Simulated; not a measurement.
# HfN$_{2}$H$_{6}$SO: molecular dynamics (part 1 of 3)

System: HfN$_{2}$H$_{6}$SO.
Method: RKS PBE/def2-SVP.

It belongs to a series of runs on one base structure; here: dynamics from the highest image of the converged band. Figures and captions count atoms from 1; the log counts them from 0 in places.

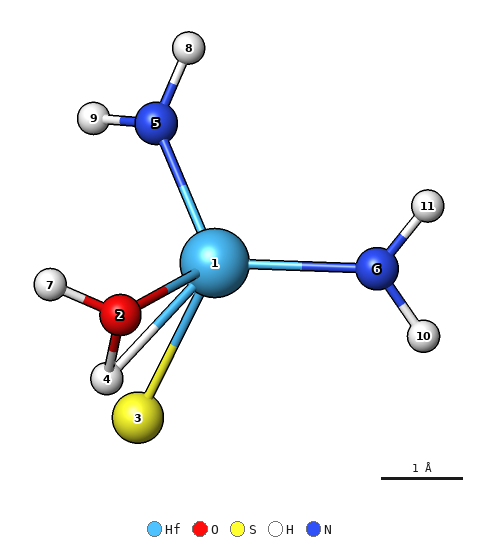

*The structure as given in the input (ball-and-stick view, seen at a tilt; atoms are numbered from 1 in the order of the input). Sticks mark near contacts.*

Input file
```yaml
crystal:
  periodic: [false, false, false]
  atoms:
    - { symbol: Hf, position_ang: [-0.162963, -0.12536, -0.061426] }
    - { symbol: O, position_ang: [0.913747, 0.931914, -1.602964] }
    - { symbol: S, position_ang: [-0.436426, -1.624717, -1.832409] }
    - { symbol: H, position_ang: [0.48367, -0.134952, -2.069918] }
    - { symbol: "N", position_ang: [1.102375, -0.785723, 1.402959] }
    - { symbol: "N", position_ang: [-1.870469, 0.802971, 0.582413] }
    - { symbol: H, position_ang: [1.886133, 0.898366, -1.679845] }
    - { symbol: H, position_ang: [1.212604, -0.400558, 2.349394] }
    - { symbol: H, position_ang: [1.655835, -1.650439, 1.35401] }
    - { symbol: H, position_ang: [-2.783177, 0.741135, 0.113999] }
    - { symbol: H, position_ang: [-2.001228, 1.347263, 1.443889] }
basis:
  gaussian: { orbitals: def2-SVP }
hamiltonian:
  xc: pbe
md:
  timestep: 0.5
  n_steps: 200
  ensemble: nve
  temperature: 100.0
  initial_velocities: maxwell_boltzmann
  seed: 2470
```

Run on 2 threads of AMD EPYC (Zen 5), 32 GiB of memory available, shared host.

Launched with:
```bash
dft run input.yaml --threads 2 --pin off --max-ram 3072MiB --backend cpu --events-out ev --progress --plain --runs-dir out
```

Output
```
Engine: dft, x86_64-unknown-linux-gnu
Functional definition: PBE
  parameter kappa = 0.804
  parameter beta = 0.06672455060314922
  exchange = pbe_x(kappa = kappa, mu = beta*pi^2/3)
  correlation = pbe_c(beta = beta)
1354 factors; their error is unknown
mean field evaluation 1: about -17232.6533 eV, gradient 1.0e2 eV
mean field evaluation 2: about -17097.3553 eV, gradient 2.4e2 eV
mean field evaluation 4: about -17253.1291 eV, gradient 1.6e1 eV
mean field evaluation 8: about -17253.8889 eV, gradient 3.9e-1 eV
mean field evaluation 16: about -17253.7886 eV, gradient 1.6e-3 eV
mean field -17253.78864152 eV, -634.0650375378 hartree, gradient 4.8e-5 eV, S^2 0.000000; 0 other end points of the search recorded, 0 dependent functions left out
the calculation of the forces begins
reference -17253.78872166 eV, -634.0650404828 hartree; 28, 28 occupied and 94, 94 virtual orbitals, 1354 factors
md step     0: t =     0.00 fs  T =   100.0 K  F+E_penalty+E_count = -17253.78864152 eV  E_kin = 0.116334 eV  conserved = -17253.67230752 eV  (32 SCF iters)
these checks for a lower state are left out or cut short: starts, cluster_reference, orbital_swaps, neighbouring_geometries, increment
1354 factors; their error is unknown
mean field -17253.78722079 eV, -634.0649853271 hartree, gradient 2.2e-5 eV, S^2 0.000000; 0 other end points of the search recorded, 0 dependent functions left out
the calculation of the forces begins
reference -17253.78730093 eV, -634.0649882721 hartree; 28, 28 occupied and 94, 94 virtual orbitals, 1354 factors
md step     1: t =     0.50 fs  T =    98.8 K  F+E_penalty+E_count = -17253.78722079 eV  E_kin = 0.114952 eV  conserved = -17253.67226864 eV  (31 SCF iters)
[... from here on the SCF iterations and repeated set-up lines of each step are left out, up to the last step ...]
md step     2: t =     1.00 fs  T =    95.7 K  F+E_penalty+E_count = -17253.78348510 eV  E_kin = 0.111297 eV  conserved = -17253.67218817 eV  (32 SCF iters)
md step     3: t =     1.50 fs  T =    91.6 K  F+E_penalty+E_count = -17253.77866307 eV  E_kin = 0.106566 eV  conserved = -17253.67209742 eV  (31 SCF iters)
md step     4: t =     2.00 fs  T =    87.8 K  F+E_penalty+E_count = -17253.77416274 eV  E_kin = 0.102137 eV  conserved = -17253.67202612 eV  (32 SCF iters)
md step     5: t =     2.50 fs  T =    85.2 K  F+E_penalty+E_count = -17253.77109870 eV  E_kin = 0.099104 eV  conserved = -17253.67199491 eV  (30 SCF iters)
md step     6: t =     3.00 fs  T =    84.2 K  F+E_penalty+E_count = -17253.76996603 eV  E_kin = 0.097957 eV  conserved = -17253.67200945 eV  (31 SCF iters)
md step     7: t =     3.50 fs  T =    84.6 K  F+E_penalty+E_count = -17253.77053778 eV  E_kin = 0.098476 eV  conserved = -17253.67206202 eV  (31 SCF iters)
md step     8: t =     4.00 fs  T =    85.8 K  F+E_penalty+E_count = -17253.77199555 eV  E_kin = 0.099864 eV  conserved = -17253.67213117 eV  (31 SCF iters)
md step     9: t =     4.50 fs  T =    86.9 K  F+E_penalty+E_count = -17253.77327466 eV  E_kin = 0.101088 eV  conserved = -17253.67218667 eV  (31 SCF iters)
md step    10: t =     5.00 fs  T =    87.1 K  F+E_penalty+E_count = -17253.77354206 eV  E_kin = 0.101343 eV  conserved = -17253.67219873 eV  (31 SCF iters)
md step    11: t =     5.50 fs  T =    86.4 K  F+E_penalty+E_count = -17253.77265600 eV  E_kin = 0.100504 eV  conserved = -17253.67215173 eV  (31 SCF iters)
md step    12: t =     6.00 fs  T =    85.4 K  F+E_penalty+E_count = -17253.77139548 eV  E_kin = 0.099340 eV  conserved = -17253.67205591 eV  (31 SCF iters)
md step    13: t =     6.50 fs  T =    85.4 K  F+E_penalty+E_count = -17253.77127849 eV  E_kin = 0.099328 eV  conserved = -17253.67195050 eV  (31 SCF iters)
md step    14: t =     7.00 fs  T =    87.7 K  F+E_penalty+E_count = -17253.77395426 eV  E_kin = 0.102068 eV  conserved = -17253.67188605 eV  (31 SCF iters)
md step    15: t =     7.50 fs  T =    93.3 K  F+E_penalty+E_count = -17253.78043409 eV  E_kin = 0.108538 eV  conserved = -17253.67189576 eV  (31 SCF iters)
md step    16: t =     8.00 fs  T =   102.0 K  F+E_penalty+E_count = -17253.79059294 eV  E_kin = 0.118619 eV  conserved = -17253.67197440 eV  (31 SCF iters)
md step    17: t =     8.50 fs  T =   112.8 K  F+E_penalty+E_count = -17253.80325185 eV  E_kin = 0.131169 eV  conserved = -17253.67208245 eV  (31 SCF iters)
md step    18: t =     9.00 fs  T =   124.3 K  F+E_penalty+E_count = -17253.81677929 eV  E_kin = 0.144607 eV  conserved = -17253.67217233 eV  (31 SCF iters)
md step    19: t =     9.50 fs  T =   135.5 K  F+E_penalty+E_count = -17253.82982438 eV  E_kin = 0.157608 eV  conserved = -17253.67221589 eV  (31 SCF iters)
md step    20: t =    10.00 fs  T =   145.7 K  F+E_penalty+E_count = -17253.84176807 eV  E_kin = 0.169553 eV  conserved = -17253.67221502 eV  (52 SCF iters)
md step    21: t =    10.50 fs  T =   155.2 K  F+E_penalty+E_count = -17253.85271637 eV  E_kin = 0.180521 eV  conserved = -17253.67219530 eV  (31 SCF iters)
md step    22: t =    11.00 fs  T =   164.1 K  F+E_penalty+E_count = -17253.86312827 eV  E_kin = 0.190940 eV  conserved = -17253.67218874 eV  (31 SCF iters)
md step    23: t =    11.50 fs  T =   172.9 K  F+E_penalty+E_count = -17253.87332161 eV  E_kin = 0.201101 eV  conserved = -17253.67222047 eV  (30 SCF iters)
md step    24: t =    12.00 fs  T =   181.2 K  F+E_penalty+E_count = -17253.88308496 eV  E_kin = 0.210788 eV  conserved = -17253.67229719 eV  (31 SCF iters)
md step    25: t =    12.50 fs  T =   188.4 K  F+E_penalty+E_count = -17253.89156047 eV  E_kin = 0.219157 eV  conserved = -17253.67240364 eV  (31 SCF iters)
md step    26: t =    13.00 fs  T =   193.4 K  F+E_penalty+E_count = -17253.89746632 eV  E_kin = 0.224963 eV  conserved = -17253.67250365 eV  (31 SCF iters)
md step    27: t =    13.50 fs  T =   195.2 K  F+E_penalty+E_count = -17253.89963804 eV  E_kin = 0.227090 eV  conserved = -17253.67254793 eV  (31 SCF iters)
md step    28: t =    14.00 fs  T =   193.6 K  F+E_penalty+E_count = -17253.89775799 eV  E_kin = 0.225266 eV  conserved = -17253.67249161 eV  (31 SCF iters)
md step    29: t =    14.50 fs  T =   189.7 K  F+E_penalty+E_count = -17253.89300670 eV  E_kin = 0.220688 eV  conserved = -17253.67231833 eV  (31 SCF iters)
md step    30: t =    15.00 fs  T =   185.9 K  F+E_penalty+E_count = -17253.88827456 eV  E_kin = 0.216213 eV  conserved = -17253.67206184 eV  (30 SCF iters)
md step    31: t =    15.50 fs  T =   185.5 K  F+E_penalty+E_count = -17253.88762140 eV  E_kin = 0.215814 eV  conserved = -17253.67180774 eV  (32 SCF iters)
md step    32: t =    16.00 fs  T =   192.0 K  F+E_penalty+E_count = -17253.89497215 eV  E_kin = 0.223308 eV  conserved = -17253.67166450 eV  (32 SCF iters)
md step    33: t =    16.50 fs  T =   207.0 K  F+E_penalty+E_count = -17253.91249837 eV  E_kin = 0.240789 eV  conserved = -17253.67170917 eV  (33 SCF iters)
md step    34: t =    17.00 fs  T =   230.0 K  F+E_penalty+E_count = -17253.93947676 eV  E_kin = 0.267534 eV  conserved = -17253.67194290 eV  (33 SCF iters)
md step    35: t =    17.50 fs  T =   257.9 K  F+E_penalty+E_count = -17253.97228602 eV  E_kin = 0.300002 eV  conserved = -17253.67228451 eV  (31 SCF iters)
md step    36: t =    18.00 fs  T =   286.3 K  F+E_penalty+E_count = -17254.00562343 eV  E_kin = 0.333011 eV  conserved = -17253.67261202 eV  (32 SCF iters)
md step    37: t =    18.50 fs  T =   310.8 K  F+E_penalty+E_count = -17254.03435042 eV  E_kin = 0.361530 eV  conserved = -17253.67282081 eV  (31 SCF iters)
md step    38: t =    19.00 fs  T =   328.6 K  F+E_penalty+E_count = -17254.05511157 eV  E_kin = 0.382249 eV  conserved = -17253.67286211 eV  (32 SCF iters)
md step    39: t =    19.50 fs  T =   339.0 K  F+E_penalty+E_count = -17254.06712647 eV  E_kin = 0.394378 eV  conserved = -17253.67274813 eV  (32 SCF iters)
md step    40: t =    20.00 fs  T =   343.4 K  F+E_penalty+E_count = -17254.07205131 eV  E_kin = 0.399520 eV  conserved = -17253.67253155 eV  (32 SCF iters)
md step    41: t =    20.50 fs  T =   344.6 K  F+E_penalty+E_count = -17254.07319612 eV  E_kin = 0.400918 eV  conserved = -17253.67227839 eV  (32 SCF iters)
md step    42: t =    21.00 fs  T =   346.0 K  F+E_penalty+E_count = -17254.07450506 eV  E_kin = 0.402458 eV  conserved = -17253.67204716 eV  (32 SCF iters)
md step    43: t =    21.50 fs  T =   350.5 K  F+E_penalty+E_count = -17254.07962327 eV  E_kin = 0.407744 eV  conserved = -17253.67187961 eV  (32 SCF iters)
md step    44: t =    22.00 fs  T =   360.5 K  F+E_penalty+E_count = -17254.09121817 eV  E_kin = 0.419420 eV  conserved = -17253.67179832 eV  (32 SCF iters)
md step    45: t =    22.50 fs  T =   377.2 K  F+E_penalty+E_count = -17254.11060485 eV  E_kin = 0.438797 eV  conserved = -17253.67180826 eV  (32 SCF iters)
md step    46: t =    23.00 fs  T =   400.4 K  F+E_penalty+E_count = -17254.13765951 eV  E_kin = 0.465760 eV  conserved = -17253.67189920 eV  (33 SCF iters)
md step    47: t =    23.50 fs  T =   428.9 K  F+E_penalty+E_count = -17254.17098252 eV  E_kin = 0.498932 eV  conserved = -17253.67205011 eV  (32 SCF iters)
md step    48: t =    24.00 fs  T =   460.8 K  F+E_penalty+E_count = -17254.20824645 eV  E_kin = 0.536013 eV  conserved = -17253.67223352 eV  (33 SCF iters)
md step    49: t =    24.50 fs  T =   493.6 K  F+E_penalty+E_count = -17254.24663780 eV  E_kin = 0.574214 eV  conserved = -17253.67242422 eV  (32 SCF iters)
md step    50: t =    25.00 fs  T =   524.9 K  F+E_penalty+E_count = -17254.28326424 eV  E_kin = 0.610659 eV  conserved = -17253.67260560 eV  (33 SCF iters)
md step    51: t =    25.50 fs  T =   552.4 K  F+E_penalty+E_count = -17254.31543452 eV  E_kin = 0.642668 eV  conserved = -17253.67276675 eV  (32 SCF iters)
md step    52: t =    26.00 fs  T =   574.2 K  F+E_penalty+E_count = -17254.34085131 eV  E_kin = 0.667962 eV  conserved = -17253.67288898 eV  (33 SCF iters)
md step    53: t =    26.50 fs  T =   588.8 K  F+E_penalty+E_count = -17254.35791769 eV  E_kin = 0.684987 eV  conserved = -17253.67293036 eV  (51 SCF iters)
md step    54: t =    27.00 fs  T =   596.1 K  F+E_penalty+E_count = -17254.36635559 eV  E_kin = 0.693521 eV  conserved = -17253.67283502 eV  (33 SCF iters)
md step    55: t =    27.50 fs  T =   597.8 K  F+E_penalty+E_count = -17254.36798641 eV  E_kin = 0.695410 eV  conserved = -17253.67257596 eV  (31 SCF iters)
md step    56: t =    28.00 fs  T =   597.3 K  F+E_penalty+E_count = -17254.36703825 eV  E_kin = 0.694830 eV  conserved = -17253.67220834 eV  (32 SCF iters)
md step    57: t =    28.50 fs  T =   599.5 K  F+E_penalty+E_count = -17254.36924340 eV  E_kin = 0.697367 eV  conserved = -17253.67187633 eV  (32 SCF iters)
md step    58: t =    29.00 fs  T =   608.5 K  F+E_penalty+E_count = -17254.37967985 eV  E_kin = 0.707939 eV  conserved = -17253.67174062 eV  (32 SCF iters)
md step    59: t =    29.50 fs  T =   626.2 K  F+E_penalty+E_count = -17254.40040583 eV  E_kin = 0.728531 eV  conserved = -17253.67187445 eV  (32 SCF iters)
md step    60: t =    30.00 fs  T =   650.9 K  F+E_penalty+E_count = -17254.42937933 eV  E_kin = 0.757165 eV  conserved = -17253.67221474 eV  (32 SCF iters)
md step    61: t =    30.50 fs  T =   678.0 K  F+E_penalty+E_count = -17254.46136704 eV  E_kin = 0.788757 eV  conserved = -17253.67260995 eV  (31 SCF iters)
md step    62: t =    31.00 fs  T =   702.5 K  F+E_penalty+E_count = -17254.49017831 eV  E_kin = 0.817262 eV  conserved = -17253.67291589 eV  (32 SCF iters)
md step    63: t =    31.50 fs  T =   720.2 K  F+E_penalty+E_count = -17254.51085533 eV  E_kin = 0.837795 eV  conserved = -17253.67306023 eV  (31 SCF iters)
md step    64: t =    32.00 fs  T =   728.8 K  F+E_penalty+E_count = -17254.52084927 eV  E_kin = 0.847803 eV  conserved = -17253.67304615 eV  (31 SCF iters)
md step    65: t =    32.50 fs  T =   728.2 K  F+E_penalty+E_count = -17254.52008022 eV  E_kin = 0.847164 eV  conserved = -17253.67291631 eV  (32 SCF iters)
md step    66: t =    33.00 fs  T =   720.0 K  F+E_penalty+E_count = -17254.51036015 eV  E_kin = 0.837643 eV  conserved = -17253.67271760 eV  (32 SCF iters)
md step    67: t =    33.50 fs  T =   706.8 K  F+E_penalty+E_count = -17254.49469621 eV  E_kin = 0.822211 eV  conserved = -17253.67248486 eV  (32 SCF iters)
md step    68: t =    34.00 fs  T =   691.5 K  F+E_penalty+E_count = -17254.47672756 eV  E_kin = 0.804483 eV  conserved = -17253.67224470 eV  (32 SCF iters)
md step    69: t =    34.50 fs  T =   677.6 K  F+E_penalty+E_count = -17254.46026069 eV  E_kin = 0.788234 eV  conserved = -17253.67202701 eV  (32 SCF iters)
md step    70: t =    35.00 fs  T =   667.8 K  F+E_penalty+E_count = -17254.44874769 eV  E_kin = 0.776876 eV  conserved = -17253.67187166 eV  (32 SCF iters)
md step    71: t =    35.50 fs  T =   664.3 K  F+E_penalty+E_count = -17254.44463419 eV  E_kin = 0.772815 eV  conserved = -17253.67181953 eV  (31 SCF iters)
md step    72: t =    36.00 fs  T =   667.8 K  F+E_penalty+E_count = -17254.44871967 eV  E_kin = 0.776826 eV  conserved = -17253.67189321 eV  (32 SCF iters)
md step    73: t =    36.50 fs  T =   677.1 K  F+E_penalty+E_count = -17254.45981824 eV  E_kin = 0.787736 eV  conserved = -17253.67208218 eV  (32 SCF iters)
md step    74: t =    37.00 fs  T =   689.9 K  F+E_penalty+E_count = -17254.47493835 eV  E_kin = 0.802593 eV  conserved = -17253.67234510 eV  (33 SCF iters)
md step    75: t =    37.50 fs  T =   702.6 K  F+E_penalty+E_count = -17254.48994909 eV  E_kin = 0.817324 eV  conserved = -17253.67262482 eV  (32 SCF iters)
md step    76: t =    38.00 fs  T =   711.4 K  F+E_penalty+E_count = -17254.50050000 eV  E_kin = 0.827636 eV  conserved = -17253.67286442 eV  (32 SCF iters)
md step    77: t =    38.50 fs  T =   713.4 K  F+E_penalty+E_count = -17254.50295580 eV  E_kin = 0.829945 eV  conserved = -17253.67301107 eV  (33 SCF iters)
md step    78: t =    39.00 fs  T =   706.8 K  F+E_penalty+E_count = -17254.49525454 eV  E_kin = 0.822239 eV  conserved = -17253.67301579 eV  (33 SCF iters)
md step    79: t =    39.50 fs  T =   691.8 K  F+E_penalty+E_count = -17254.47766162 eV  E_kin = 0.804819 eV  conserved = -17253.67284248 eV  (32 SCF iters)
md step    80: t =    40.00 fs  T =   671.1 K  F+E_penalty+E_count = -17254.45325805 eV  E_kin = 0.780763 eV  conserved = -17253.67249520 eV  (32 SCF iters)
md step    81: t =    40.50 fs  T =   649.6 K  F+E_penalty+E_count = -17254.42776164 eV  E_kin = 0.755711 eV  conserved = -17253.67205068 eV  (31 SCF iters)
md step    82: t =    41.00 fs  T =   633.2 K  F+E_penalty+E_count = -17254.40824902 eV  E_kin = 0.736589 eV  conserved = -17253.67165975 eV  (33 SCF iters)
md step    83: t =    41.50 fs  T =   626.9 K  F+E_penalty+E_count = -17254.40082280 eV  E_kin = 0.729334 eV  conserved = -17253.67148872 eV  (31 SCF iters)
md step    84: t =    42.00 fs  T =   633.1 K  F+E_penalty+E_count = -17254.40811947 eV  E_kin = 0.736497 eV  conserved = -17253.67162280 eV  (31 SCF iters)
md step    85: t =    42.50 fs  T =   649.9 K  F+E_penalty+E_count = -17254.42806200 eV  E_kin = 0.756058 eV  conserved = -17253.67200396 eV  (52 SCF iters)
md step    86: t =    43.00 fs  T =   672.4 K  F+E_penalty+E_count = -17254.45473678 eV  E_kin = 0.782275 eV  conserved = -17253.67246143 eV  (31 SCF iters)
md step    87: t =    43.50 fs  T =   694.7 K  F+E_penalty+E_count = -17254.48094744 eV  E_kin = 0.808134 eV  conserved = -17253.67281306 eV  (30 SCF iters)
md step    88: t =    44.00 fs  T =   711.8 K  F+E_penalty+E_count = -17254.50097691 eV  E_kin = 0.828019 eV  conserved = -17253.67295771 eV  (32 SCF iters)
md step    89: t =    44.50 fs  T =   721.4 K  F+E_penalty+E_count = -17254.51218248 eV  E_kin = 0.839279 eV  conserved = -17253.67290318 eV  (32 SCF iters)
md step    90: t =    45.00 fs  T =   724.0 K  F+E_penalty+E_count = -17254.51497757 eV  E_kin = 0.842248 eV  conserved = -17253.67272945 eV  (30 SCF iters)
```

Timing: the PBE/def2-SVP dynamics run behind this (11 atoms in its input) took 4.8 min (wall time) on 2 threads of AMD EPYC 9R45 (Zen 5). The machine was shared, so the time is rough. The program was a development build.
